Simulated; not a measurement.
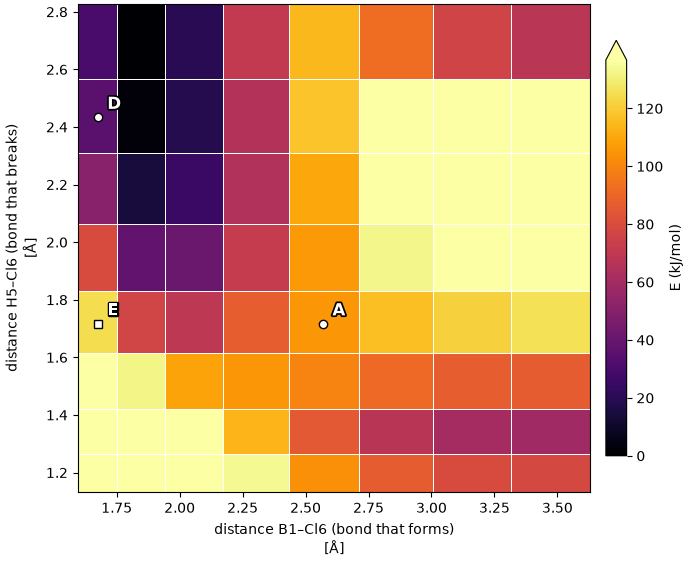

The reacting system BClF2H3N (fragments BF₂H₂N + ClH where the first distance is long, BClF₂H₃N where the second is long). Coordinates scanned: (1) distance B1–Cl6 (bond that forms); (2) distance H5–Cl6 (bond that breaks). Relaxed at each point: all other coordinates. The scan uses an 8 × 8 grid. Points are written as (first, second). Energies are in kJ/mol, from the lowest grid point. Energies and slopes of some neighbouring points disagree (a jump in structure or state, or too coarse a mesh). The reference is spin-restricted, so regions where a bond is pulled apart into radicals lie too high. Method: RKS r2SCAN-D4/def2-SVP.

The picture shows one coloured cell a grid point, one colour for all values above the top of the scale, lettered points.

> Is A the lowest point of the computed grid?

No. A lies 106 kJ/mol above the lowest grid point, which is at (1.832 Å, 2.697 Å).

> Rank the lettered points by energy, lowest first.

D (36 kJ/mol), A (106 kJ/mol), E (125 kJ/mol).

The run behind this (8 atoms in its input) took 28 min on one thread of Arm Neoverse V1. The command was `dft run input.yaml --threads 1 --pin off --max-ram 2560MiB --backend cpu --events-out ev --progress --plain --runs-dir out`. The host was shared with other jobs. The program was a development build.
